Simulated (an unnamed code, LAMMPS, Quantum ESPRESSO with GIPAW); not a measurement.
# Si5Ba5O15: which units give the 29Si lines?

The model is a silicate glass of 25 atoms, Si5Ba5O15, relaxed by DFT. Its 29Si parameters were calculated by GIPAW (PBE, shifts against TMS).

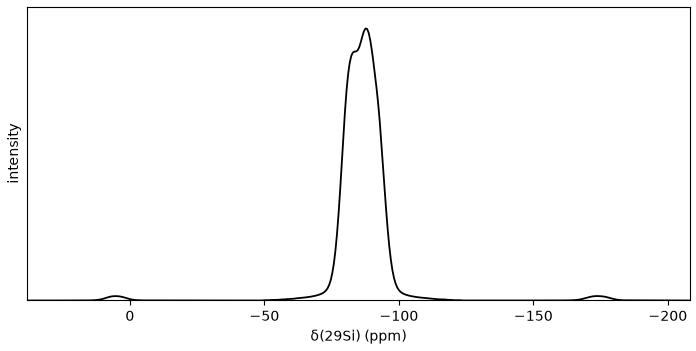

Simulated spectrum: 29Si MAS at 12.5 kHz, 16.4 T (138.8 MHz), lines broadened by 6 ppm; rigid lattice, with dipolar and J couplings left out. Well-separated maxima, weaker and overlapping ones left out (ppm: height): -87.6: 1.00. Spinning sidebands lie 90 ppm apart.

| line | δ_iso (ppm) | span on the shift scale (ppm) |
| --- | --- | --- |
| 1 | -80.4 | 59.0 |
| 2 | -83.1 | 87.6 |
| 3 | -86.8 | 88.7 |
| 4 | -89.1 | 56.5 |
| 5 | -92.7 | 59.7 |

Q: Sort the Si atoms by their surroundings.

In the model: Q1: line 1; Q2: lines 2, 3, 4; Q3: line 5. Some classes lie closer than the error of the calculation, or overlap, so these parameters alone don't settle every line.

| atom | surroundings | further | mean bond (Å) | bridge angle (°) | δ_iso (ppm) |
| --- | --- | --- | --- | --- | --- |
| Si2 | Q1 | next 1 Si | 1.655 | 126 | -80.4 |
| Si3 | Q2 | next 2 Si | 1.660 | 130 | -83.1 |
| Si1 | Q2 | next 2 Si | 1.656 | 138 | -86.8 |
| Si5 | Q2 | next 2 Si | 1.638 | 134 | -89.1 |
| Si4 | Q3 | next 3 Si | 1.646 | 141 | -92.7 |

The mean 29Si shift falls with the number of bridging anions, by 6 ppm per bridge from Q1 to Q3, the order on which Qn assignments rest, though with so few atoms angles weigh in as well. A cell this small, quenched at 100 K/ps, samples local units but gives no reliable shares of them. Spin-orbit coupling is missing, which matters for the heavy atoms and their light neighbours. The k mesh (2×2×2, shifted) is coarse and was not converged for this cell. The reference line of 29Si has a scatter of 1.4 ppm.

Wall times in the study that this comes from, which may hold more runs than are used here (PBE, BaSiO3, 25 atoms, k-mesh 2×2×2, cutoff 50 Ry), all on 4 MPI ranks of Arm Neoverse V1, shared host:

| program | run | wall time |
| --- | --- | --- |
| Quantum ESPRESSO's pw.x | SCF | 3.8 min |
| Quantum ESPRESSO's gipaw.x | NMR shieldings | 38 min |

Each time is that of one step. Some steps read the files of earlier runs, which need not all be listed here.

[Hosts, paths, dates, database ids (printed as entryN), source tags and the programs' standing remarks are cut or masked in the printed files.]

[Where a shifted k mesh is named, it is that of the shielding runs; field gradients and relaxations by the unnamed code can have run on the unshifted mesh.]

[This study's Quantum ESPRESSO runs used a patched development version (8.0dev).]
